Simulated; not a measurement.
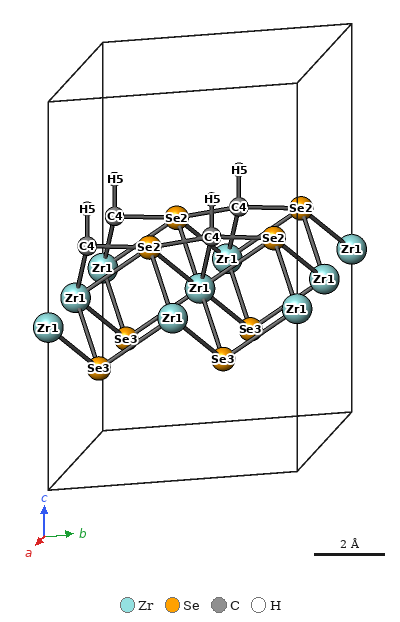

Fig. 1: The structure as given in the input (ball-and-stick view of the 2 × 2 repeat of the cell, with the vacuum cut short, seen slightly off an axis; atoms are numbered from 1 in the order of the input). An atom can appear more than once, as a periodic image.

**ZrHCSe$_{2}$: geometry relaxation (part 1 of 4)**

ZrHCSe$_{2}$ (slab, 5 atoms in the cell), computed with DFT PBE+D3(BJ), scalar-relativistic, plane waves, PAW, PAW set soft_1.

The run did not end well. The input holds or restrains some coordinates. Forces given for the steps count only the free coordinates. Figures and captions count atoms from 1; the log counts them from 0 in places.

### Output
```
Engine: dft, aarch64-unknown-linux-gnu
Pseudopotentials: kind: paw
Pseudopotential: Zr, paw, valence charge 12, recommended cutoff 420 eV (normal), [file]
Pseudopotential: Se, paw, valence charge 16, recommended cutoff 420 eV (normal), [file]
Pseudopotential: C, paw, valence charge 4, recommended cutoff 420 eV (normal), [file]
Pseudopotential: H, paw, valence charge 1, recommended cutoff 420 eV (normal), [file]
Functional definition: PBE
  parameter kappa = 0.804
  parameter beta = 0.06672455060314922
  exchange = pbe_x(kappa = kappa, mu = beta*pi^2/3)
  correlation = pbe_c(beta = beta)
Crystal: 5 atoms, lattice volume = 241.579 Å³
Basis set: ecut = 420 eV, 4711 PW (Γ), exchange–correlation on 54×54×270 points (8 copies of the dense FFT grid, shifted against one another)
Bands: 30, of which v1, the nominal top of the filled ones, is band 25 counted from 1 (24 counted from 0)
Symmetry: 2 space group operations
k-points: 25 of 81 (time reversal used)
Non-local potential: Zr, projectors of the file, l = 0: 3, l = 1: 2, l = 2: 2, l = 3: 1
Non-local potential: Se, projectors of the file, l = 0: 2, l = 1: 2, l = 2: 3, l = 3: 1
Non-local potential: C, projectors of the file, l = 0: 2, l = 1: 2, l = 2: 1
Non-local potential: H, projectors of the file, l = 0: 2, l = 1: 1
PAW form: soft (Blöchl's): semilocal exchange-correlation on the pseudo side does not see the compensation charge
PAW one-centre angular grid: Zr, 590 points (default); XC on 64 Gauss nodes
PAW one-centre angular grid: Se, 590 points (default); XC on 64 Gauss nodes
PAW one-centre angular grid: C, 110 points (default); XC on 64 Gauss nodes
PAW one-centre angular grid: H, 110 points (default); XC on 64 Gauss nodes
Initial density: superposition of atomic densities (neutral atoms: chi_scale 0, normalization atom)
Starting moments: Σ|m| = 1 μB on 1 of 5 sites
Initial wavefunctions: pseudopotential atomic-orbital guess
Functional: x = pbe(κ = 0.804, μ = 0.2195149727645171), c = pbe(β = 0.06672455060314922)
SCF iter   1: F=—  HF=-15384.437547 eV  |F-HF|=—  |Δ(HF+E_count)|=         —  Δρ=2.28e-2 (↑1.49e-2 ↓2.28e-2)  dr2=5.08e0  dr2_m=1.75e-1  M=0.059 μB ∫|m|=0.326 μB  β_m=0.32  ethr=3.10e-3  p=0.000 e·Å  D=2.14e-6 V/Å  ΔV_dip=-0.00 eV  dr2_dipole=6.79e-1  V_vac-E_F(+/−)=5.80/5.80 eV  ⟨swp⟩=8.5  Hψ=7214  notcnv=0
Mixer restart at iter 1: flushing history
efield: sawtooth ramp at fractional position 0.7950 (placed from the atoms, in the widest stretch of the axis that holds none; the zero of the levels goes with the place), width 0.0400; the density the first Hamiltonian is built on has a dipole p = 0.000 e·Å; the dipole correction subtracts the counter field D = 2.14e-6 V/Å, which shifts the + side's vacuum level by -0.00 eV against the − side's; the planar-averaged density in the ramp window peaks in size at 9.2e-6 e/Å³
preconditioner: auto → LDOS  [metal: Δε(μ)=0.023 eV  Ē_g=9.096 eV  σ=0.050 eV  W_gap=0.25  n_scr=42 (ndim 8)  ℏωp=10.8 eV  f_vac=0.635  D(μ)=1.25/eV (n_scr^D=6)]
spin=Collinear: LDOS preconditioning applied to the charge; magnetization (m = ρ↑ − ρ↓) channel mixes plain (no charge-response kernel on spin).
SCF iter   2: F=—  HF=-15387.343730 eV  |F-HF|=—  |Δ(HF+E_count)|=    2.91e0  Δρ=1.34e-2 (↑1.01e-2 ↓1.34e-2)  dr2=8.87e-1  dr2_m=9.97e-2  M=0.046 μB ∫|m|=0.262 μB  β_m=0.41  ethr=3.10e-3  p=0.117 e·Å  D=8.77e-2 V/Å  ΔV_dip=-1.73 eV  dr2_dipole=4.34e-2  V_vac-E_F(+/−)=3.93/5.66 eV  ⟨swp⟩=3.0  Hψ=2782  notcnv=0  defer=59
density mixer auto → msr1: a metal under ldos (density of states about μ 0.48 of a free-electron gas's, 42 screened modes)
SCF iter   3: F=—  HF=-15389.377696 eV  |F-HF|=—  |Δ(HF+E_count)|=    2.03e0  Δρ=7.20e-3 (↑7.20e-3 ↓4.91e-3)  dr2=1.50e-1  dr2_m=3.22e-2  M=0.015 μB ∫|m|=0.169 μB  β_m=0.49  ethr=1.81e-3  p=0.147 e·Å  D=1.10e-1 V/Å  ΔV_dip=-2.18 eV  dr2_dipole=3.53e-3  V_vac-E_F(+/−)=3.25/5.43 eV  ⟨swp⟩=3.6  Hψ=2469  notcnv=0  defer=59
SCF iter   4: F=—  HF=-15389.608461 eV  |F-HF|=—  |Δ(HF+E_count)|=         —  Δρ=4.32e-3 (↑4.32e-3 ↓2.27e-3)  dr2=4.14e-2  dr2_m=1.30e-2  M=0.004 μB ∫|m|=0.075 μB  β_m=0.49  ethr=3.06e-4  p=0.152 e·Å  D=1.14e-1 V/Å  ΔV_dip=-2.25 eV  dr2_dipole=6.98e-4  V_vac-E_F(+/−)=3.11/5.37 eV  ⟨swp⟩=2.3  Hψ=2524  notcnv=0  defer=61
SCF iter   5: F=—  HF=-15389.616342 eV  |F-HF|=—  |Δ(HF+E_count)|=   7.88e-3  Δρ=2.35e-3 (↑2.35e-3 ↓1.40e-3)  dr2=9.34e-3  dr2_m=4.79e-3  M=0.002 μB ∫|m|=0.052 μB  β_m=0.74  ethr=8.45e-5  p=0.157 e·Å  D=1.18e-1 V/Å  ΔV_dip=-2.33 eV  dr2_dipole=4.59e-6  V_vac-E_F(+/−)=3.06/5.39 eV  ⟨swp⟩=2.0  Hψ=1884  notcnv=0  defer=61
SCF iter   6: F=—  HF=-15389.625624 eV  |F-HF|=—  |Δ(HF+E_count)|=   9.28e-3  Δρ=6.16e-4 (↑6.16e-4 ↓4.92e-4)  dr2=1.19e-2  dr2_m=2.10e-4  M=0.001 μB ∫|m|=0.015 μB  β_m=0.58  ethr=1.91e-5  p=0.155 e·Å  D=1.16e-1 V/Å  ΔV_dip=-2.30 eV  dr2_dipole=1.24e-3  V_vac-E_F(+/−)=2.94/5.25 eV  ⟨swp⟩=2.0  Hψ=2236  notcnv=0  defer=61
SCF iter   7: F=—  HF=-15389.623864 eV  |F-HF|=—  |Δ(HF+E_count)|=   1.76e-3  Δρ=2.50e-4 (↑2.50e-4 ↓2.31e-4)  dr2=2.74e-4  dr2_m=8.84e-5  M=0.000 μB ∫|m|=0.011 μB  β_m=0.65  ethr=1.91e-5  p=0.162 e·Å  D=1.22e-1 V/Å  ΔV_dip=-2.40 eV  dr2_dipole=2.06e-5  V_vac-E_F(+/−)=2.96/5.36 eV  ⟨swp⟩=2.0  Hψ=1976  notcnv=0  defer=61
SCF iter   8: F=—  HF=-15389.624129 eV  |F-HF|=—  |Δ(HF+E_count)|=   2.65e-4  Δρ=1.10e-4 (↑4.78e-5 ↓1.10e-4)  dr2=2.07e-5  dr2_m=1.16e-5  M=0.000 μB ∫|m|=0.004 μB  β_m=0.69  ethr=5.60e-7  p=0.161 e·Å  D=1.21e-1 V/Å  ΔV_dip=-2.39 eV  dr2_dipole=6.75e-8  V_vac-E_F(+/−)=2.96/5.35 eV  ⟨swp⟩=2.4  Hψ=2134  notcnv=0  defer=61
SCF iter   9: F=—  HF=-15389.624134 eV  |F-HF|=—  |Δ(HF+E_count)|=   5.06e-6  Δρ=3.11e-5 (↑2.06e-5 ↓3.11e-5)  dr2=3.19e-6  dr2_m=9.92e-7  M=0.000 μB ∫|m|=0.001 μB  β_m=0.69  ethr=4.22e-8  p=0.162 e·Å  D=1.21e-1 V/Å  ΔV_dip=-2.39 eV  dr2_dipole=4.99e-7  V_vac-E_F(+/−)=2.96/5.35 eV  ⟨swp⟩=2.6  Hψ=2400  notcnv=0  defer=61
SCF iter  10: F=—  HF=-15389.624137 eV  |F-HF|=—  |Δ(HF+E_count)|=   2.68e-6  Δρ=6.77e-6 (↑6.77e-6 ↓6.25e-6)  dr2=1.59e-7  dr2_m=4.63e-8  M=0.000 μB ∫|m|=0.000 μB  β_m=0.70  ethr=6.50e-9  p=0.161 e·Å  D=1.21e-1 V/Å  ΔV_dip=-2.39 eV  dr2_dipole=1.08e-10  V_vac-E_F(+/−)=2.96/5.35 eV  ⟨swp⟩=2.5  Hψ=2600  notcnv=0  defer=61
SCF iter  11: F=-15389.624137 eV  HF=-15389.624137 eV  |F-HF|=2.72e-8  |Δ(HF+E_count)|=   5.28e-7  Δρ=2.12e-6 (↑1.58e-6 ↓2.12e-6)  dr2=1.14e-8  dr2_m=4.82e-9  M=0.000 μB ∫|m|=0.000 μB  ethr=3.24e-10  p=0.161 e·Å  D=1.21e-1 V/Å  ΔV_dip=-2.39 eV  dr2_dipole=5.77e-11  V_vac-E_F(+/−)=2.96/5.35 eV  ⟨swp⟩=10.8  Hψ=6648  notcnv=0
WARN: the starting moments were not kept: the SCF closed with an absolute magnetisation of 1.4e-4 μB, where they sum to 1 μB in size (1 site). That is at most 0.1 of that sum. Measured as dr2_m measures the in/out step, that magnetisation stands 2.1e-9 eV from none, at or under the dr2_threshold of 1.6e-5 eV: it is no larger than a step whose dr2_m would equal this threshold. The system may hold no moment; this SCF shows only that its start led to no more than that. To try another start: raise the starting moments (crystal.atoms[].spin, magnetization.per_species, magnetization.initial_magnetization, or on a non-collinear deck that types none of these the spinor_matrix: blocks that start its atoms; where the total moment is fixed, keep their sum and leave initial_magnetization as it is; typed ones take the place of any that the run laid by itself, positive ones on a crystal's lanthanoids without a Hubbard term where scf.initial_density.shell_occupations: [] is typed) or, if the notice of its spin-set hold's release reads "site moments contracting" or "site moments show no strong build", lengthen the hold (scf.mixing.spin_hold: { on: { confirm: 4 } }). Each may lead to a state that holds a moment. A second SCF, from the converged charge density, with the starting moments and any scf.initial_density.shell_occupations laid on it anew, would have followed, and was not run: the deck does not ask for one (magnetization.retry_lost_moments is false, the default). To let it run, set magnetization.retry_lost_moments: true and run the deck again, where that key's refused combinations let it; where memory then withholds it, that run's warning says so.
SCF 1 converged in 11 iterations: F = -15389.624137 eV  dr2 = 1.14e-8
  greatest PAW one-centre occupation: 1.000 electrons in one spin orbital (limit 2), on the Se atom at site 1 (counted from 0), in its partial waves of l = 2
relax step   1: F+E_penalty+E_count = -15389.62413736 eV  Δ(F+E_penalty+E_count) = +0.000e0 eV  max|allowed force component| = 2.648e0 eV/Å  Δτ_max = 0.0000 Å  (11 SCF iters, dr2 threshold 1.56e-5 eV, accepted)
Initial density: handed on by an earlier stage of this run
Starting moments: Σ|m| = 1 μB on 1 of 5 sites; this step starts from the density that it was given
Initial wavefunctions: those handed on with the density
iter 1 solved again at ethr=1.36e-3 eV; its pass at ethr=3.10e-3 eV (dr2=6.68e-1 eV) is discarded
SCF iter   1: F=—  HF=-15389.875718 eV  |F-HF|=—  |Δ(HF+E_count)|=         —  Δρ=7.41e-3 (↑6.45e-3 ↓7.41e-3)  dr2=6.85e-1  dr2_m=1.47e-2  M=0.010 μB ∫|m|=0.057 μB  β_m=0.30  ethr=1.36e-3  p=0.161 e·Å  D=1.21e-1 V/Å  ΔV_dip=-2.39 eV  dr2_dipole=9.80e-2  V_vac-E_F(+/−)=2.74/5.13 eV  ⟨swp⟩=1.0  Hψ=6565  notcnv=0  defer=39
efield: sawtooth ramp at fractional position 0.7950 (handed on by an earlier solve), width 0.0400; the density the first Hamiltonian is built on has a dipole p = 0.161 e·Å; the dipole correction subtracts the counter field D = 1.21e-1 V/Å, which shifts the + side's vacuum level by -2.39 eV against the − side's; the planar-averaged density in the ramp window peaks in size at 1.1e-5 e/Å³
preconditioner: auto → Resta (q_TF=auto, 2.091 Å⁻¹)  ε∞=2.5  [insulator: Δε(μ)=0.055 eV  Ē_g=8.858 eV  σ=0.050 eV  W_gap=0.56  n_scr=42 (ndim 8)  ℏωp=10.9 eV  f_vac=0.644  D(μ)=1.04/eV (n_scr^D=4)  ε∞_Penn≈2.5  vacuum switching on, ρ_ref=5.7e-3 e/Å³]
spin=Collinear: Resta preconditioning applied to the charge; magnetization (m = ρ↑ − ρ↓) channel mixes plain (no charge-response kernel on spin).
SCF iter   2: F=—  HF=-15389.792293 eV  |F-HF|=—  |Δ(HF+E_count)|=   8.34e-2  Δρ=4.48e-3 (↑4.06e-3 ↓4.48e-3)  dr2=1.51e-1  dr2_m=8.28e-3  M=0.006 μB ∫|m|=0.044 μB  β_m=0.30  ethr=1.36e-3  p=0.100 e·Å  D=7.50e-2 V/Å  ΔV_dip=-1.48 eV  dr2_dipole=2.05e-2  V_vac-E_F(+/−)=3.26/4.75 eV  ⟨swp⟩=2.8  Hψ=2140  notcnv=0  defer=66  κ⁻¹=1.0e0(r=1)
density mixer auto → broyden: gapped, with many states about μ (density of states about μ 0.76 of a free-electron gas's, 42 screened modes)
SCF iter   3: F=—  HF=-15389.793762 eV  |F-HF|=—  |Δ(HF+E_count)|=   1.47e-3  Δρ=3.29e-3 (↑2.93e-3 ↓3.29e-3)  dr2=3.86e-2  dr2_m=5.28e-3  M=0.006 μB ∫|m|=0.037 μB  β_m=0.52  ethr=3.08e-4  p=0.123 e·Å  D=9.23e-2 V/Å  ΔV_dip=-1.83 eV  dr2_dipole=1.62e-4  V_vac-E_F(+/−)=3.13/4.95 eV  ⟨swp⟩=2.5  Hψ=2171  notcnv=0  defer=60  κ⁻¹=3.3e-2(r=2)
SCF iter   4: F=—  HF=-15389.795517 eV  |F-HF|=—  |Δ(HF+E_count)|=   1.76e-3  Δρ=1.40e-3 (↑1.33e-3 ↓1.40e-3)  dr2=7.00e-3  dr2_m=9.89e-4  M=0.004 μB ∫|m|=0.019 μB  β_m=0.59  ethr=7.87e-5  p=0.123 e·Å  D=9.24e-2 V/Å  ΔV_dip=-1.83 eV  dr2_dipole=2.23e-4  V_vac-E_F(+/−)=3.10/4.93 eV  ⟨swp⟩=2.0  Hψ=2128  notcnv=0  defer=60  κ⁻¹=4.9e-3(r=3)
SCF iter   5: F=—  HF=-15389.796529 eV  |F-HF|=—  |Δ(HF+E_count)|=   1.01e-3  Δρ=3.26e-4 (↑3.18e-4 ↓3.26e-4)  dr2=8.86e-4  dr2_m=1.87e-5  M=0.002 μB ∫|m|=0.005 μB  β_m=0.30  ethr=1.43e-5  p=0.129 e·Å  D=9.70e-2 V/Å  ΔV_dip=-1.92 eV  dr2_dipole=6.83e-5  V_vac-E_F(+/−)=3.01/4.93 eV  ⟨swp⟩=2.1  Hψ=2042  notcnv=0  defer=60  κ⁻¹=1.8e-4(r=4)
SCF iter   6: F=—  HF=-15389.796429 eV  |F-HF|=—  |Δ(HF+E_count)|=   9.96e-5  Δρ=1.29e-4 (↑1.29e-4 ↓1.12e-4)  dr2=1.24e-4  dr2_m=1.08e-5  M=-0.000 μB ∫|m|=0.002 μB  β_m=0.30  ethr=1.81e-6  p=0.135 e·Å  D=1.01e-1 V/Å  ΔV_dip=-2.00 eV  dr2_dipole=4.32e-8  V_vac-E_F(+/−)=2.93/4.93 eV  ⟨swp⟩=2.0  Hψ=2004  notcnv=0  defer=60  κ⁻¹=1.6e-5(r=5)
iter 7 did not close the SCF: its close was put off for a magnetic moment that had not settled (scf_convergence_deferred on its scf_iter line)
SCF iter   7: F=-15389.796397 eV  HF=-15389.796424 eV  |F-HF|=2.73e-5  |Δ(HF+E_count)|=   4.95e-6  Δρ=8.38e-5 (↑7.73e-5 ↓8.38e-5)  dr2=4.55e-5  dr2_m=9.05e-6  M=0.000 μB ∫|m|=0.002 μB  β_m=0.37  ethr=2.04e-7  p=0.135 e·Å  D=1.01e-1 V/Å  ΔV_dip=-2.01 eV  dr2_dipole=1.20e-5  V_vac-E_F(+/−)=2.92/4.93 eV  ⟨swp⟩=10.2  Hψ=6897  notcnv=0  κ⁻¹=6.1e-6(r=6)
iter 8 did not close the SCF: its close was put off for a magnetic moment that had not settled (scf_convergence_deferred on its scf_iter line)
SCF iter   8: F=-15389.796433 eV  HF=-15389.796433 eV  |F-HF|=3.84e-7  |Δ(HF+E_count)|=   8.54e-6  Δρ=2.39e-5 (↑2.39e-5 ↓2.32e-5)  dr2=3.09e-6  dr2_m=5.38e-7  M=-0.000 μB ∫|m|=0.001 μB  β_m=1.00  ethr=9.29e-8  p=0.137 e·Å  D=1.02e-1 V/Å  ΔV_dip=-2.03 eV  dr2_dipole=1.49e-7  V_vac-E_F(+/−)=2.90/4.93 eV  ⟨swp⟩=5.4  Hψ=6048  notcnv=0  κ⁻¹=2.6e-7(r=7)
SCF iter   9: F=-15389.796434 eV  HF=-15389.796434 eV  |F-HF|=1.41e-7  |Δ(HF+E_count)|=   1.04e-6  Δρ=5.76e-6 (↑5.76e-6 ↓4.73e-6)  dr2=2.35e-7  dr2_m=5.49e-9  M=-0.000 μB ∫|m|=0.000 μB  ethr=6.31e-9  p=0.137 e·Å  D=1.02e-1 V/Å  ΔV_dip=-2.03 eV  dr2_dipole=4.54e-8  V_vac-E_F(+/−)=2.90/4.93 eV  ⟨swp⟩=4.2  Hψ=5202  notcnv=0
the starting moments were not kept: the SCF closed with an absolute magnetisation of 1.6e-4 μB, where they sum to 1 μB in size (1 site). That is at most 0.1 of that sum. Measured as dr2_m measures the in/out step, that magnetisation stands 8.8e-9 eV from none, at or under the dr2_threshold of 1.0e-4 eV: it is no larger than a step whose dr2_m would equal this threshold.
SCF 2 converged in 9 iterations: F = -15389.796434 eV  dr2 = 2.35e-7
relax step   2: F+E_penalty+E_count = -15389.79643393 eV  Δ(F+E_penalty+E_count) = -1.723e-1 eV  max|allowed force component| = 9.183e-1 eV/Å  Δτ_max = 0.1716 Å  (9 SCF iters, dr2 threshold 1.00e-4 eV, accepted)
```

The PBE+D3(BJ) relaxation behind this (5 atoms in its input) was stopped at its time limit after 5.5 min of wall time on one thread of Arm Neoverse V1, with a peak memory of 0.63 GiB. Command: `dft run input.yaml --threads 1 --pin off --max-ram 3072MiB --backend cpu --events-out ev --progress --plain --runs-dir out`. The host was shared, so the time is rough. The program was a development build.
